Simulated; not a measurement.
# MP2/aug-cc-pVDZ run of ZnH2O (SMILES [OH][ZnH])

What is the electronic atomisation energy of ZnH2O at MP2/aug-cc-pVDZ? 

The results are computed with an electronic-structure code.

25 further runs of the same task are left out: 25 set aside as unsound or not needed. Runs told in other sessions of the task aren't counted.

## 1. The structure to begin with

The species is ZnH2O (4 atoms), meant as a singlet with charge 0. As SMILES, `[OH][ZnH]`. The shape is that of a PBE0-D4/def2-TZVP optimisation.

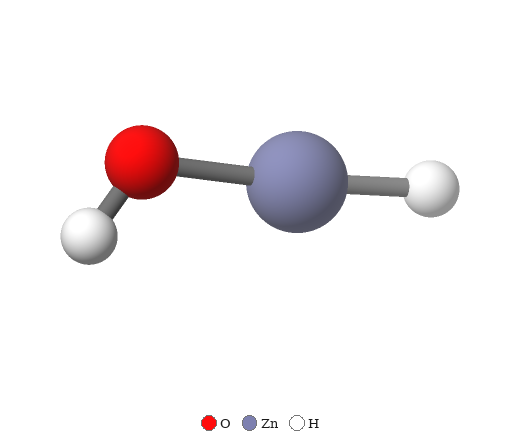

The structure, seen from a chosen angle (oxygen red, zinc blue, hydrogen white).

## 2. The energy at MP2/aug-cc-pVDZ

input.yaml

```yaml
crystal:
  periodic: [false, false, false]
  atoms:
    - {symbol: O, position_ang: [0.383200, -0.976300, 0.546000]}
    - {symbol: Zn, position_ang: [0.072800, 0.593300, -0.221100]}
    - {symbol: H, position_ang: [-0.305200, -1.640400, 0.498600]}
    - {symbol: H, position_ang: [-0.095300, 1.963200, -0.843900]}
basis:
  gaussian:
    orbitals: aug-cc-pVDZ
correlation:
  method: mp2
  frozen_orbitals: {H: 0, O: 1, Zn: 5}
accuracy: high
```

On the command line:

```
$ dft run input.yaml --threads 1 --pin off --max-ram 2610MiB --events-out events.jsonl --progress --plain --runs-dir runs
```

Log:

```text
Warning: RAYON_NUM_THREADS=1 ignored (pool sized by the plan → 1); use --threads N
Functional definition: HF
  name "HF"
  exchange = exact_x
  correlation = 0
1976 factors; integrals over basis functions are off by at most 4.1e-9 eV
mean field evaluation 1: about -50443.2384 eV, gradient 4.2e1 eV
mean field evaluation 2: about -50443.2401 eV, gradient 4.2e1 eV
mean field evaluation 4: about -50446.7706 eV, gradient 3.1e0 eV
mean field evaluation 8: about -50446.8009 eV, gradient 4.1e-1 eV
mean field -50446.80132212 eV, -1853.8857545177 hartree, gradient 1.8e-8 eV, S^2 0.000000; 0 other end points of the search recorded, 0 dependent functions left out
6 core orbitals not correlated: weight in the atoms' cores, before any rotation towards them, 1.000 or more for the frozen orbitals, at most 0.000 for the correlated occupied ones
reference -50446.80132212 eV, -1853.8857545177 hartree; 14, 14 occupied and 80, 80 virtual orbitals, 1976 factors
second order -24.62386797 eV of doubles, -0.00000000 eV of singles
Total energy: -50471.42519009 eV, -1854.7906649750 hartree
```

Run time: 6.9 s. Hardware: 1 thread of Arm Neoverse V2, shared host; peak memory 0.27 GiB.

## 3. The H atom: the energy at UHF/aug-cc-pVDZ

molecule.yaml

```yaml
crystal:
  periodic: [false, false, false]
  atoms:
    - {symbol: H, position_ang: [0.000000, 0.000000, 0.000000]}
basis:
  gaussian:
    orbitals: aug-cc-pVDZ
hamiltonian:
  xc: hf
accuracy: high
magnetization:
  spin_polarized: true
  initial_magnetization: 1
```

Run the same way, it converges to -0.49933 Eh (log not shown).

## 4. The O atom, same level

run.yaml

```yaml
crystal:
  periodic: [false, false, false]
  atoms:
    - {symbol: O, position_ang: [0.000000, 0.000000, 0.000000]}
basis:
  gaussian:
    orbitals: aug-cc-pVDZ
magnetization:
  spin_polarized: true
  initial_magnetization: 2
correlation:
  method: mp2
  frozen_orbitals: {O: 1}
accuracy: high
```

On the command line:

```
$ dft run run.yaml --threads 1 --pin off --max-ram 2610MiB --events-out events.jsonl --progress --plain --runs-dir runs
```

Log:

```text
Warning: RAYON_NUM_THREADS=1 ignored (pool sized by the plan → 1); use --threads N
Functional definition: HF
  name "HF"
  exchange = exact_x
  correlation = 0
200 factors; integrals over basis functions are off by at most 2.1e-9 eV
mean field evaluation 1: about -2034.9999 eV, gradient 7.2e0 eV
mean field evaluation 2: about -2035.0011 eV, gradient 7.2e0 eV
mean field evaluation 4: about -2035.3110 eV, gradient 8.1e-1 eV
mean field evaluation 8: about -2035.3192 eV, gradient 3.5e-5 eV
mean field evaluation 16: about -2035.3190 eV, gradient 7.1e-2 eV
mean field evaluation 32: about -2035.3193 eV, gradient 1.6e-3 eV
mean field -2035.31919302 eV, -74.7966007544 hartree, gradient 2.3e-8 eV, S^2 2.008420; 3 other end points of the search recorded, 0 dependent functions left out
1 core orbitals not correlated: weight in the atoms' cores, before any rotation towards them, 1.000 or more for the frozen orbitals, at most 0.000 for the correlated occupied ones
reference -2035.31919302 eV, -74.7966007544 hartree; 4, 2 occupied and 18, 20 virtual orbitals, 200 factors
second order -3.00321808 eV of doubles, -0.00000000 eV of singles
Total energy: -2038.32241109 eV, -74.9069669830 hartree
```

Run time: 0.08 s. Hardware: 1 thread of Arm Neoverse V2, shared host.

## 5. The Zn atom, same level

input.yaml

```yaml
basis:
  gaussian: {orbitals: aug-cc-pVDZ}
crystal:
  periodic: [false, false, false]
  atoms:
    - {symbol: Zn, position_ang: [0.000000, 0.000000, 0.000000]}
total_charge: 0
correlation: {method: mp2, frozen_orbitals: {Zn: 5}}
accuracy: high
```

Run the same way, it converges to -1778.50349 Eh (log not shown).

## 6. Outcome

Level: MP2/aug-cc-pVDZ, 6 core orbitals frozen.

| quantity | value |
| --- | --- |
| molecule: total energy | -1854.79066 Eh |
| molecule: correlation energy (6 core orbitals frozen) | -904.9 mEh |
| H atom: total energy | -0.49933 Eh |
| H atom: ⟨S²⟩ | 0.750 |
| O atom: total energy | -74.90697 Eh |
| O atom: correlation energy (1 core orbital frozen) | -110.4 mEh |
| O atom: ⟨S²⟩ of the reference determinant | 2.008 |
| Zn atom: total energy | -1778.50349 Eh |
| Zn atom: correlation energy (5 core orbitals frozen) | -656.7 mEh |
| electronic atomisation energy | 10.382 eV |

Taking the molecule apart into free atoms costs 10.38 eV (239 kcal/mol), before zero-point energy and without spin-orbit coupling.
